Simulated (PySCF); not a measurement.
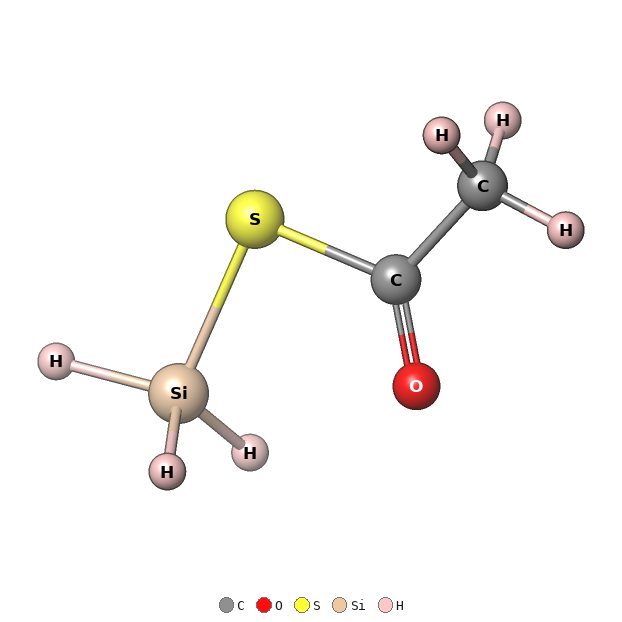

Distant atoms are faded towards the background colour. The computed structure is the end point of a PBE0-D3(BJ)/def2-SVP optimisation. No frequency run is at hand to confirm it as a minimum.

### Which symmetry elements does this geometry have?

It has 1 mirror plane, so the point group is Cs. The group has 2 operations. The geometry is achiral, and symmetry allows a dipole moment.

The PBE0-D3(BJ)/def2-SVP geometry optimisation behind this (11 atoms in its input) took 21 s (wall time) on one thread of Intel Xeon Platinum 8488C, with a peak memory of 0.46 GiB. The host was shared with other jobs.
